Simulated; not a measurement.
# Si(111) ending in F, face by face

A Si(111) slab of 6 atomic planes whose upper face ends in F on 50 % of the surface atoms and hydrogen on the rest, and whose lower face ends in hydrogen (a = 3.840 Å in the plane for the 1 × 1 cell; the run's own cell, to which the k-points belong, is 2 × 2). Each panel weighs the states by their share in the outer region on that side and the vacuum beyond, unfolded onto the zone of the 1 × 1 surface cell. Taken from a PBE calculation by the program (a plane-wave cutoff of 420 eV and 3 × 3 × 1 k-points). Zero is the highest filled state on the path.

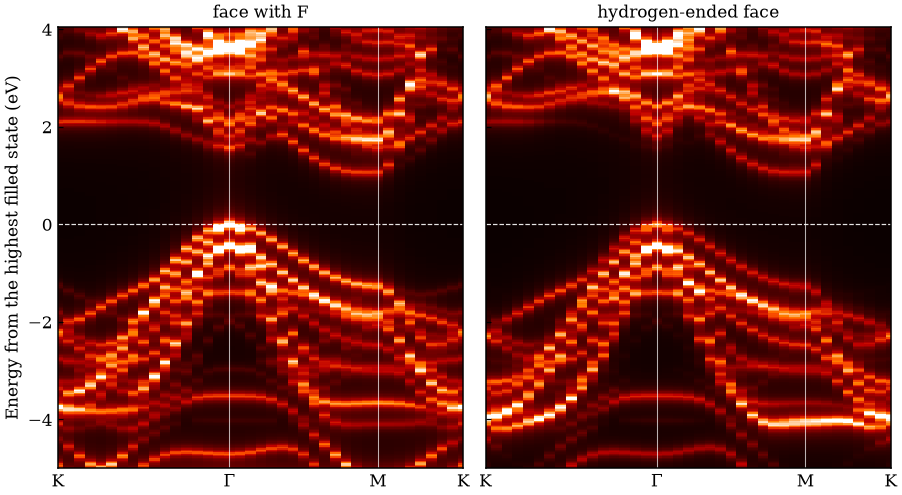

Some levels keep to one side. These, for example, have over 60 % of the weight in the outer layers of one face and under 10 % in those of the other:

| held by | point | energy (eV) | share there (%) | share at the other face (%) |
| --- | --- | --- | --- | --- |
| face with F | K | −3.76 | 82 | 7 |
| face with F | K | −4.94 | 71 | 2 |
| hydrogen-ended face | K | −3.95 | 90 | 3 |
| hydrogen-ended face | M | −4.02 | 88 | 3 |

For comparison, half of the levels shown have more than 30 % of their weight in the outer layers with F and more than 31 % in those of the other face. In so thin a slab bulk bands appear as separate lines too, which reach both faces. For this picture levels are drawn 120 meV wide (full width at half height); bright means much weight. Each panel has its own colour scale. Spin–orbit coupling is left out.

Measured cost: 3.9 min on 4 threads of Arm Neoverse V2, shared host (SCF, states at listed k-points and DOS, PBE, Si12H3F, 32 atoms, k-mesh 3×3×1, cutoff 420 eV).
